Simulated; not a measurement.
C2H7BFN: nudged elastic band (part 1 of 2)

C2H7BFN, SMILES BCC(N)F, computed with RKS B3LYP-D4/6-31G*.

It belongs to a series of runs on one base structure; here: band between the two ends. Figures and captions count atoms from 1; the log counts them from 0 in places.

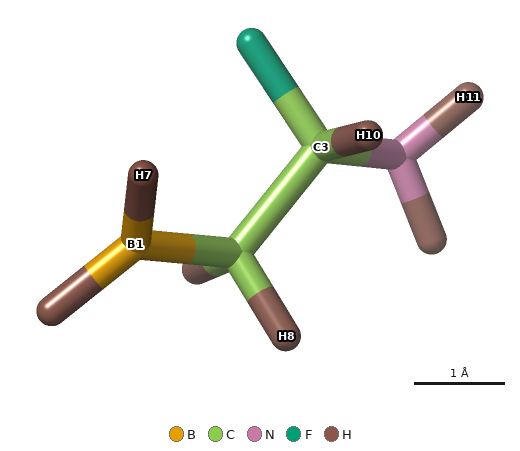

The starting structure (stick view, seen at a tilt; atoms are numbered from 1 in the order of the input). Bond lengths as drawn: B–C 1.56 Å, B–H 1.20 Å, C–C 1.52 Å, C–F 1.40 Å, C–H 1.10 to 1.11 Å, C–N 1.44 Å and H–N 1.02 Å.

**Summary**

```csv
quantity,value
outcome,converged
"highest image above the start",0.091 eV
"highest image above the end",0.305 eV
hardware,"1 thread of an x86-64 CPU, shared host"
wall time,8.7 min
peak memory,0.22 GiB
```

**Notes**

Whether the highest image is a saddle point, and of what order, was not checked.

**Input file**
```yaml
crystal:
  periodic: [false, false, false]
  atoms:
    - { symbol: B, position_ang: [-0.414366, 1.753005, 0.711015] }
    - { symbol: C, position_ang: [-0.635496, 0.30604, 0.157653] }
    - { symbol: C, position_ang: [0.627878, -0.444594, -0.231801] }
    - { symbol: "N", position_ang: [0.325657, -1.680567, -0.904331] }
    - { symbol: F, position_ang: [1.345687, 0.357106, -1.130588] }
    - { symbol: H, position_ang: [-1.343631, 2.502658, 0.797404] }
    - { symbol: H, position_ang: [0.653558, 2.112403, 1.112488] }
    - { symbol: H, position_ang: [-1.168436, -0.239107, 0.959615] }
    - { symbol: H, position_ang: [-1.329417, 0.303153, -0.695027] }
    - { symbol: H, position_ang: [1.295616, -0.553809, 0.638962] }
    - { symbol: H, position_ang: [1.139651, -2.289164, -0.950887] }
    - { symbol: H, position_ang: [-0.4199, -2.182423, -0.430303] }
basis:
  gaussian: { orbitals: "6-31G*" }
hamiltonian:
  xc: b3lyp
  dispersion: d4
neb:
  order_check: false
  images: 5
  f_tol: 0.03
  max_iterations: 60
  final_atoms:
    - { symbol: B, position_ang: [-0.4045815, 1.77591904, 0.65728149] }
    - { symbol: C, position_ang: [-0.65885681, 0.30722509, 0.18318126] }
    - { symbol: C, position_ang: [0.58995271, -0.5183569, -0.07334434] }
    - { symbol: "N", position_ang: [0.29830794, -1.84600215, -0.4940022] }
    - { symbol: F, position_ang: [1.34875164, 0.19527137, -1.04732528] }
    - { symbol: H, position_ang: [-1.26867608, 2.59897355, 0.5621309] }
    - { symbol: H, position_ang: [0.62374979, 2.08230634, 1.18743526] }
    - { symbol: H, position_ang: [-1.24786151, -0.17045732, 0.98725589] }
    - { symbol: H, position_ang: [-1.31353066, 0.27369367, -0.70043857] }
    - { symbol: H, position_ang: [1.22836711, -0.56288571, 0.81561013] }
    - { symbol: H, position_ang: [-0.27272493, -1.83648388, -1.33734678] }
    - { symbol: H, position_ang: [1.15390331, -2.3545021, -0.70623776] }
  initial_path:
    images:
      - { positions_ang: [[-0.414366, 1.753005, 0.711015], [-0.635496, 0.30604, 0.157653], [0.627878, -0.444594, -0.231801], [0.325657, -1.680567, -0.904331], [1.345687, 0.357106, -1.130588], [-1.343631, 2.502658, 0.797404], [0.653558, 2.112403, 1.112488], [-1.168436, -0.239107, 0.959615], [-1.329417, 0.303153, -0.695027], [1.295616, -0.553809, 0.638962], [1.139651, -2.289164, -0.950887], [-0.4199, -2.182423, -0.430303]] }
      - { positions_ang: [[-0.39522087, 1.74721566, 0.71537075], [-0.6705878, 0.33700357, 0.10037327], [0.57231222, -0.46490705, -0.188106], [0.28617139, -1.71320151, -0.83528772], [1.39071262, 0.26738264, -1.04312572], [-1.21978469, 2.36992794, 1.09662825], [0.580276, 2.24578315, 0.82690113], [-1.28055306, -0.18937323, 0.82366364], [-1.25443901, 0.413238, -0.79561015], [1.16258092, -0.59762674, 0.74644848], [1.00200688, -2.17665236, -1.13596625], [-0.09667361, -2.29408907, -0.27708967]] }
      - { positions_ang: [[-0.37607574, 1.74142633, 0.71972649], [-0.7056796, 0.36796715, 0.04309353], [0.51674644, -0.48522011, -0.14441099], [0.24668577, -1.74583602, -0.76624445], [1.43573825, 0.17765929, -0.95566344], [-1.09593837, 2.23719787, 1.3958525], [0.506994, 2.37916329, 0.54131426], [-1.39267012, -0.13963947, 0.68771228], [-1.17946102, 0.523323, -0.8961933], [1.02954584, -0.64144447, 0.85393496], [0.86436276, -2.06414072, -1.3210455], [0.22655279, -2.40575514, -0.12387635]] }
      - { positions_ang: [[-0.35693061, 1.73563699, 0.72408224], [-0.7407714, 0.39893072, -0.0141862], [0.46118066, -0.50553316, -0.10071599], [0.20720016, -1.77847052, -0.69720117], [1.48076387, 0.08793593, -0.86820117], [-0.97209206, 2.10446781, 1.69507675], [0.433712, 2.51254344, 0.25572739], [-1.50478718, -0.0899057, 0.55176092], [-1.10448302, 0.633408, -0.99677645], [0.89651076, -0.68526221, 0.96142144], [0.72671864, -1.95162909, -1.50612475], [0.54977918, -2.51742121, 0.02933698]] }
      - { positions_ang: [[-0.37281424, 1.74906434, 0.70181532], [-0.71346653, 0.36836218, 0.05160295], [0.50410467, -0.50980774, -0.0915921], [0.23756942, -1.80098106, -0.62946818], [1.43675979, 0.12371441, -0.92790921], [-1.0709534, 2.26930306, 1.31742814], [0.49705793, 2.36913107, 0.56629668], [-1.41914529, -0.11675624, 0.69692591], [-1.17416557, 0.51350323, -0.89799715], [1.00712955, -0.64447004, 0.91281767], [0.39357078, -1.91324735, -1.44986542], [0.75115389, -2.46311484, -0.2158546]] }
      - { positions_ang: [[-0.38869787, 1.76249169, 0.67954841], [-0.68616167, 0.33779363, 0.11739211], [0.54702869, -0.51408232, -0.08246822], [0.26793868, -1.8234916, -0.56173519], [1.39275572, 0.15949289, -0.98761724], [-1.16981474, 2.4341383, 0.93977952], [0.56040386, 2.2257187, 0.87686597], [-1.3335034, -0.14360678, 0.8420909], [-1.24384811, 0.39359845, -0.79921786], [1.11774833, -0.60367788, 0.8642139], [0.06042292, -1.87486562, -1.3936061], [0.9525286, -2.40880847, -0.46104618]] }
      - { positions_ang: [[-0.4045815, 1.77591904, 0.65728149], [-0.65885681, 0.30722509, 0.18318126], [0.58995271, -0.5183569, -0.07334434], [0.29830794, -1.84600215, -0.4940022], [1.34875164, 0.19527137, -1.04732528], [-1.26867608, 2.59897355, 0.5621309], [0.62374979, 2.08230634, 1.18743526], [-1.24786151, -0.17045732, 0.98725589], [-1.31353066, 0.27369367, -0.70043857], [1.22836711, -0.56288571, 0.81561013], [-0.27272493, -1.83648388, -1.33734678], [1.15390331, -2.3545021, -0.70623776]] }
```

Command:
```bash
dft run input.yaml --threads 1 --pin off --max-ram 2048MiB --backend cpu --events-out ev --progress --plain --runs-dir out
```

**Log**
```
Engine: dft, x86_64-unknown-linux-gnu
Functional definition: B3LYP
  parameter a0 = 0.2
  parameter ax = 0.72
  parameter ac = 0.81
  exchange = (1 - a0 - ax)*slater_x + ax*b88_x + a0*exact_x
  correlation = (1 - ac)*vwn_rpa_c + ac*lyp_c
1030 factors; integrals over basis functions are off by at most 4.2e-4 eV
mean field evaluation 1: about -7063.9589 eV, gradient 5.7e1 eV
mean field evaluation 2: about -7060.7898 eV, gradient 6.8e1 eV
mean field evaluation 4: about -7070.5140 eV, gradient 2.6e0 eV
mean field evaluation 8: about -7070.5428 eV, gradient 1.1e-1 eV
mean field evaluation 16: about -7070.5428 eV, gradient 2.3e-5 eV
mean field -7070.54283090 eV, -259.8376564494 hartree, gradient 2.3e-5 eV, S^2 0.000000; 0 other end points of the search recorded, 0 dependent functions left out
the calculation of the forces begins
reference -7070.54303963 eV, -259.8376641203 hartree; 20, 20 occupied and 69, 69 virtual orbitals, 1030 factors
1030 factors; integrals over basis functions are off by at most 4.0e-4 eV
mean field evaluation 32: about -7070.7575 eV, gradient 1.6e-5 eV
mean field -7070.75746048 eV, -259.8455439412 hartree, gradient 1.6e-5 eV, S^2 0.000000; 0 other end points of the search recorded, 0 dependent functions left out
[... from here on the field's lines of each further geometry are left out, up to the last ...]
NEB iter   1: max|band force component| = 1.355e1 eV/Å  barrier→ = 1.9212 eV  barrier← = 2.1352 eV  Δτ_max = 0.1472 Å  (175 SCF iters)
NEB iter   2: max|band force component| = 1.310e0 eV/Å  barrier→ = 0.3515 eV  barrier← = 0.5656 eV  Δτ_max = 0.1927 Å  (139 SCF iters)
NEB iter   3: max|band force component| = 1.802e0 eV/Å  barrier→ = 0.2674 eV  barrier← = 0.4814 eV  Δτ_max = 0.0860 Å  (140 SCF iters)
NEB iter   4: max|band force component| = 4.431e-1 eV/Å  barrier→ = 0.1449 eV  barrier← = 0.3589 eV  CI = image 2  Δτ_max = 0.1001 Å  (127 SCF iters)
NEB iter   5: max|band force component| = 2.178e-1 eV/Å  barrier→ = 0.1526 eV  barrier← = 0.3666 eV  CI = image 2  Δτ_max = 0.1777 Å  (129 SCF iters)
NEB iter   6: max|band force component| = 2.715e-1 eV/Å  barrier→ = 0.1509 eV  barrier← = 0.3649 eV  CI = image 2  Δτ_max = 0.0550 Å  (132 SCF iters)
NEB iter   7: max|band force component| = 1.190e-1 eV/Å  barrier→ = 0.1460 eV  barrier← = 0.3600 eV  CI = image 2  Δτ_max = 0.0910 Å  (123 SCF iters)
NEB iter   8: max|band force component| = 9.090e-2 eV/Å  barrier→ = 0.1348 eV  barrier← = 0.3488 eV  CI = image 2  Δτ_max = 0.0910 Å  (128 SCF iters)
NEB iter   9: max|band force component| = 1.269e-1 eV/Å  barrier→ = 0.1279 eV  barrier← = 0.3419 eV  CI = image 2  Δτ_max = 0.0455 Å  (123 SCF iters)
NEB iter  10: max|band force component| = 1.011e-1 eV/Å  barrier→ = 0.1246 eV  barrier← = 0.3386 eV  CI = image 2  Δτ_max = 0.0455 Å  (127 SCF iters)
NEB iter  11: max|band force component| = 6.762e-1 eV/Å  barrier→ = 0.1214 eV  barrier← = 0.3354 eV  CI = image 2  Δτ_max = 0.0228 Å  (127 SCF iters)
NEB iter  12: max|band force component| = 2.021e-1 eV/Å  barrier→ = 0.1202 eV  barrier← = 0.3343 eV  CI = image 2  Δτ_max = 0.0455 Å  (127 SCF iters)
NEB iter  13: max|band force component| = 7.831e-2 eV/Å  barrier→ = 0.1176 eV  barrier← = 0.3317 eV  CI = image 2  Δτ_max = 0.0909 Å  (126 SCF iters)
NEB iter  14: max|band force component| = 1.007e-1 eV/Å  barrier→ = 0.1128 eV  barrier← = 0.3268 eV  CI = image 2  Δτ_max = 0.0455 Å  (122 SCF iters)
NEB iter  15: max|band force component| = 7.489e-2 eV/Å  barrier→ = 0.1104 eV  barrier← = 0.3244 eV  CI = image 2  Δτ_max = 0.0456 Å  (121 SCF iters)
NEB iter  16: max|band force component| = 6.579e-2 eV/Å  barrier→ = 0.1081 eV  barrier← = 0.3221 eV  CI = image 2  Δτ_max = 0.0455 Å  (123 SCF iters)
NEB iter  17: max|band force component| = 1.281e-1 eV/Å  barrier→ = 0.1059 eV  barrier← = 0.3199 eV  CI = image 2  Δτ_max = 0.0228 Å  (125 SCF iters)
NEB iter  18: max|band force component| = 1.001e-1 eV/Å  barrier→ = 0.1048 eV  barrier← = 0.3188 eV  CI = image 2  Δτ_max = 0.0228 Å  (117 SCF iters)
NEB iter  19: max|band force component| = 1.454e-1 eV/Å  barrier→ = 0.1041 eV  barrier← = 0.3181 eV  CI = image 2  Δτ_max = 0.0114 Å  (118 SCF iters)
NEB iter  20: max|band force component| = 8.487e-2 eV/Å  barrier→ = 0.1034 eV  barrier← = 0.3174 eV  CI = image 2  Δτ_max = 0.0114 Å  (123 SCF iters)
NEB iter  21: max|band force component| = 7.515e-2 eV/Å  barrier→ = 0.1028 eV  barrier← = 0.3169 eV  CI = image 2  Δτ_max = 0.0228 Å  (112 SCF iters)
NEB iter  22: max|band force component| = 6.782e-2 eV/Å  barrier→ = 0.1018 eV  barrier← = 0.3158 eV  CI = image 2  Δτ_max = 0.0455 Å  (109 SCF iters)
NEB iter  23: max|band force component| = 5.520e-2 eV/Å  barrier→ = 0.0998 eV  barrier← = 0.3138 eV  CI = image 2  Δτ_max = 0.0908 Å  (126 SCF iters)
NEB iter  24: max|band force component| = 4.186e-2 eV/Å  barrier→ = 0.0967 eV  barrier← = 0.3108 eV  CI = image 2  Δτ_max = 0.1857 Å  (125 SCF iters)
NEB iter  25: max|band force component| = 7.860e0 eV/Å  barrier→ = 2.5887 eV  barrier← = 2.8028 eV  CI = image 5  Δτ_max = 0.0919 Å  (142 SCF iters)
NEB iter  26: max|band force component| = 6.729e0 eV/Å  barrier→ = 2.1166 eV  barrier← = 2.3307 eV  CI = image 5  Δτ_max = 0.1806 Å  (138 SCF iters)
NEB iter  27: max|band force component| = 3.787e0 eV/Å  barrier→ = 0.3814 eV  barrier← = 0.5954 eV  CI = image 3  Δτ_max = 0.1902 Å  (139 SCF iters)
NEB iter  28: max|band force component| = 3.937e0 eV/Å  barrier→ = 0.2142 eV  barrier← = 0.4282 eV  CI = image 1  Δτ_max = 0.0915 Å  (139 SCF iters)
NEB iter  29: max|band force component| = 7.080e-1 eV/Å  barrier→ = 0.1037 eV  barrier← = 0.3177 eV  CI = image 3  Δτ_max = 0.0987 Å  (135 SCF iters)
NEB iter  30: max|band force component| = 1.821e-1 eV/Å  barrier→ = 0.0940 eV  barrier← = 0.3081 eV  CI = image 3  Δτ_max = 0.0542 Å  (130 SCF iters)
NEB iter  31: max|band force component| = 1.034e-1 eV/Å  barrier→ = 0.0928 eV  barrier← = 0.3068 eV  CI = image 3  Δτ_max = 0.0509 Å  (127 SCF iters)
NEB iter  32: max|band force component| = 7.696e-2 eV/Å  barrier→ = 0.0916 eV  barrier← = 0.3056 eV  CI = image 3  Δτ_max = 0.1014 Å  (127 SCF iters)
NEB iter  33: max|band force component| = 2.941e-1 eV/Å  barrier→ = 0.0911 eV  barrier← = 0.3052 eV  CI = image 3  Δτ_max = 0.0507 Å  (130 SCF iters)
NEB iter  34: max|band force component| = 5.239e-1 eV/Å  barrier→ = 0.0935 eV  barrier← = 0.3076 eV  CI = image 3  Δτ_max = 0.0252 Å  (129 SCF iters)
NEB iter  35: max|band force component| = 1.580e-1 eV/Å  barrier→ = 0.0910 eV  barrier← = 0.3051 eV  CI = image 3  Δτ_max = 0.0507 Å  (131 SCF iters)
```
